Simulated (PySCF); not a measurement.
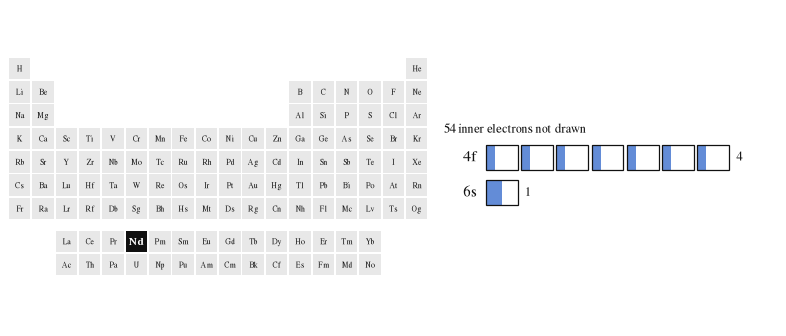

Fig. 1: Left, the place of neodymium in the periodic table; right, the outer shells of the nominal configuration: a box for each of the 2l + 1 orbitals, shaded by the share of the shell that is filled, with the electron count at the right.

Run report: Nd⁺, atomic calculation

- system: Nd⁺, configuration 1s2 2s2 2p6 3s2 3p6 3d10 4s2 4p6 4d10 4f4 5s2 5p6 6s1, multiplicity 6.
- method: unrestricted BHandHLYP, cc-pwCVTZ-X2C plus 1 even-tempered diffuse shell per l, spin-free X2C-1e, Gaussian nucleus (PySCF)

### The input
```python
from pyscf import gto, scf, dft, mp, cc
import basis_set_exchange as bse
mol = gto.M(atom="Nd 0 0 0", charge=1, spin=5, symmetry="D2h",
            basis=gto.basis.parse(bse.get_basis("cc-pwCVTZ-X2C", elements=["Nd"], fmt="nwchem", header=False, augment_diffuse=1)),
            nucmod="G")
mf = dft.UKS(mol, xc="BHANDHLYP").sfx2c1e()
mf.irrep_nelec = {'Ag': (10, 9), 'B1g': (2, 2), 'B2g': (2, 2), 'B3g': (2, 2), 'Au': (1, 0), 'B1u': (6, 4), 'B2u': (5, 4), 'B3u': (4, 4)}
mf.kernel()
```

The script is an equivalent of what the driver set up; the driver started from orbitals of its own, so the log can be shorter than this script's would be, and it computed the properties (radii, ⟨L²⟩, response) afterwards. It held the occupations shell by shell, which the script's counts by irreducible representation don't always enforce.

Hardware: 1 thread of Arm Neoverse V1, 23 GiB of memory available, shared host.

Launched within a batch (the task file carries these settings):
```bash
OMP_NUM_THREADS=1 python <driver script> TASK.json OUT
```

### Log (extracts)
```
damping factor = 0
level_shift factor = 0
DIIS = <class 'pyscf.scf.diis.CDIIS'>
diis_start_cycle = 1
diis_space = 10
diis_damp = 0
SCF conv_tol = 1e-09
SCF conv_tol_grad = None
number electrons alpha = 32  beta = 27
XC functionals = BHANDHLYP
    A. D. Becke.,  J. Chem. Phys. 98, 1372 (1993)
    Defined through Gaussian implementation.
cycle= 1 E= -9622.99496725328  delta_E= -0.0144  |g|= 0.0296  |ddm|= 0.24
cycle= 2 E= -9622.99520378256  delta_E= -0.000237  |g|= 0.0144  |ddm|= 0.0433
cycle= 3 E= -9622.99523153263  delta_E= -2.78e-05  |g|= 0.00995  |ddm|= 0.00953
cycle= 4 E= -9622.99524149411  delta_E= -9.96e-06  |g|= 0.00132  |ddm|= 0.00461
cycle= 5 E= -9622.99524193391  delta_E= -4.4e-07  |g|= 0.000215  |ddm|= 0.00172
cycle= 6 E= -9622.9952419815  delta_E= -4.76e-08  |g|= 6.33e-05  |ddm|= 0.00059
cycle= 7 E= -9622.99524201624  delta_E= -3.47e-08  |g|= 4.42e-05  |ddm|= 0.000632
cycle= 8 E= -9622.99524205936  delta_E= -4.31e-08  |g|= 1.71e-05  |ddm|= 0.00135
cycle= 9 E= -9622.99524206524  delta_E= -5.87e-09  |g|= 2.28e-06  |ddm|= 0.000653
cycle= 10 E= -9622.99524206528  delta_E= -4.37e-11  |g|= 4.28e-07  |ddm|= 5.57e-05
converged SCF energy = -9622.99524206528  <S^2> = 8.7520076  2S+1 = 6.0006692
```

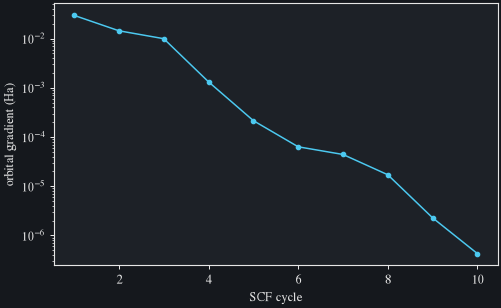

Fig. 2: Convergence: orbital gradient against the SCF cycle. The residual falls at every step. It goes from 0.030 to 4.3×10⁻⁷ in 10 steps.

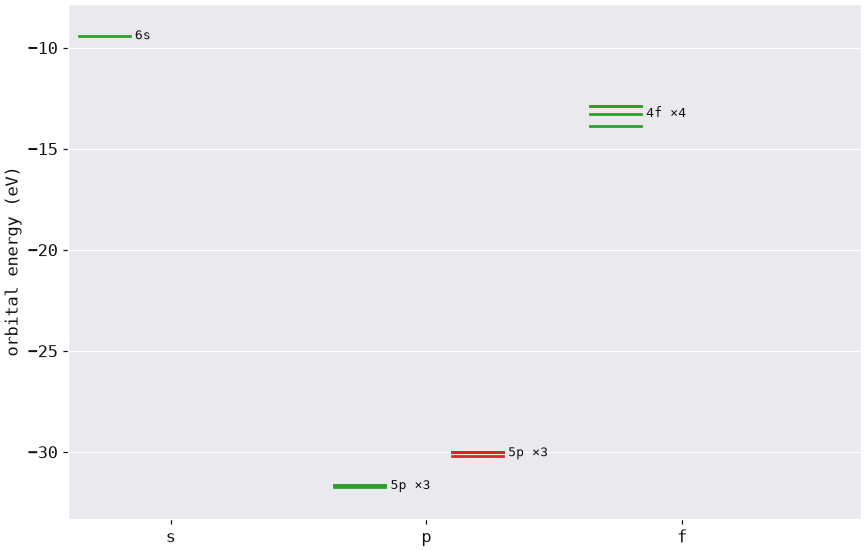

Fig. 3: Orbital energies of the mean field, from the top down to −31.7 eV, by angular momentum, α spin at the left of each column and β at the right; ×n counts the orbitals under one label. The highest filled orbital is 6s α at −9.42 eV, the lowest empty one s β at −6.50 eV.

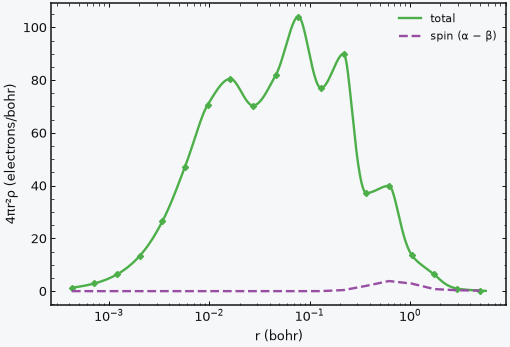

Fig. 4: Spherically averaged radial density 4πr²ρ of the mean field and its spin part; markers are the stored points, which are sparse, and the line is a monotone interpolation between them. The largest stored value is 104 electrons/bohr at r = 0.077 bohr. Root-mean-square radii of the shells: 4p 0.686, 4d 0.764, 4f 1.20, 5s 1.58, 5p 1.85, 6s 4.30 bohr.

### Summary

```tsv
quantity	value
outcome	converged
total energy	−9622.9952 hartree
⟨S²⟩	8.752
⟨L²⟩	34.01
SCF iterations	10
wall time	39 s
```

### Notes

Radii and densities are those of the two-component orbitals, without the picture-change correction, so the innermost s shells come out slightly too small (about 1 % for 1s near Z = 40, more for heavier atoms). ⟨L²⟩ departs from that of the intended term, so the determinant mixes terms.
